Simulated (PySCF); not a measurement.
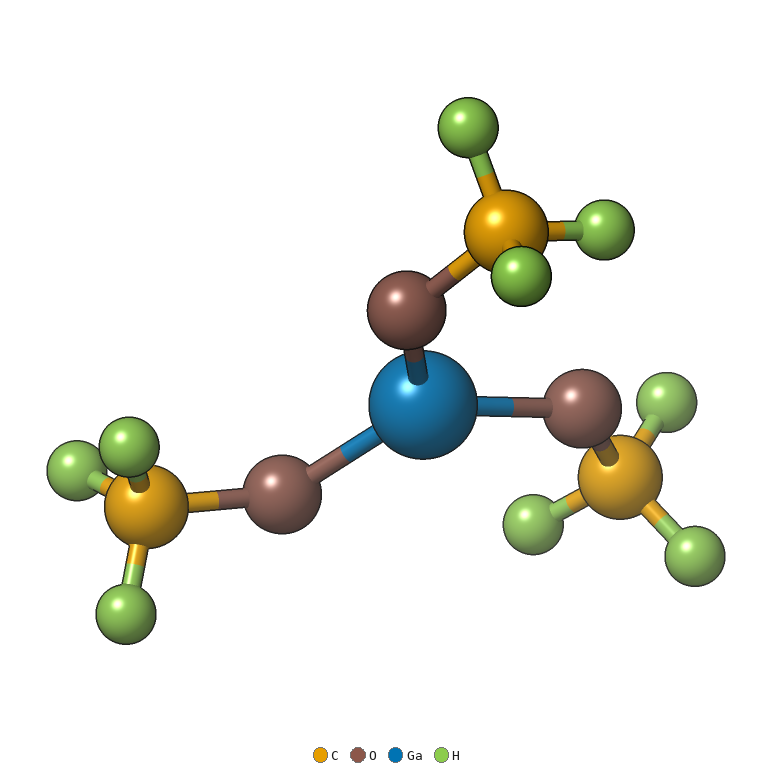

The computed structure is the end point of a GFN2-xTB optimisation. No frequency run is at hand to confirm it as a minimum.

Draw it as a skeletal formula.

SMILES: C[O][Ga]([O]C)[O]C

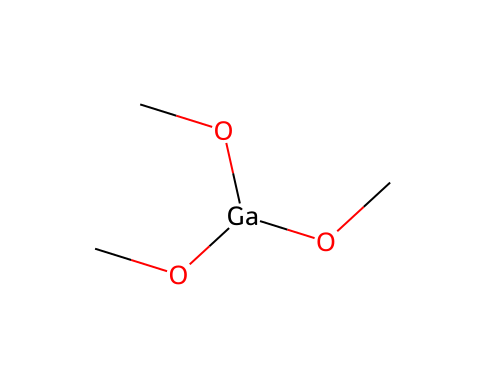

Cost: the calculation behind this (16 atoms in its input) took 52 s on one thread (processor not recorded).
